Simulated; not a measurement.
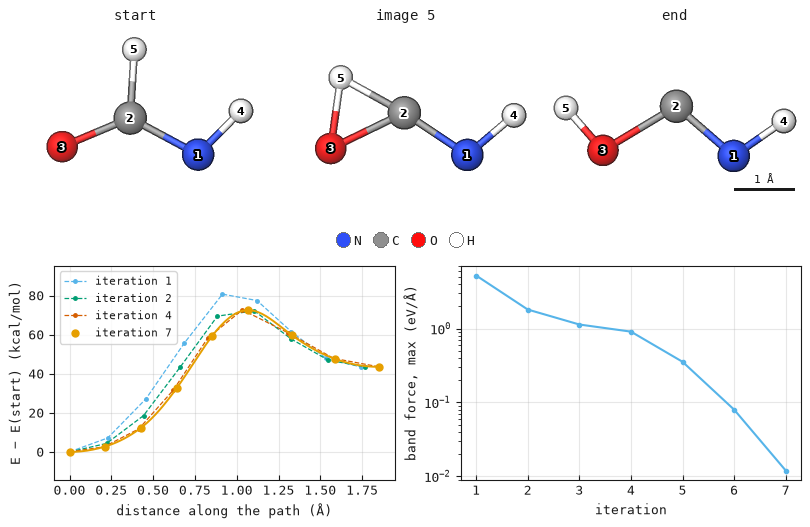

NEB run on CH$_{2}$NO (charge −1). Images are numbered from 0 (start) to 8 (end). The plot follows the band through its iterations. The picture is a ball-and-stick view, seen face on.

Theory: RKS CAM-B3LYP-D4/def2-SVP. Set-up: 7 movable images; climbing image; force threshold 0.05 eV/Å; iteration limit 60; starting path through a guess of the saddle point.

Judge this run.

Answer. The result is final at these settings. The band converged in 7 iterations. The largest component of the band force went from 5.2 to 0.012 eV/Å. The climbing image converged on the top of the path. Its vibrational analysis gives one imaginary mode (1869i cm⁻¹), as a transition state must have. The first iteration put the highest image at 80.7 kcal/mol. The energy climbs by 72.6 kcal/mol to image 5 and then falls by 29.1 kcal/mol, so the end point sits at +43.5 kcal/mol.

Limits of the set-up: the basis has no diffuse functions, which an anion needs.

Wall-clock times: CAM-B3LYP-D4/def2-SVP vibrational analysis, 20 s; CAM-B3LYP-D4/def2-SVP path search (5 atoms), 46 s. They ran on one thread (processor not recorded). The times give a sense of scale, and aren't a controlled comparison. The program was a development build.
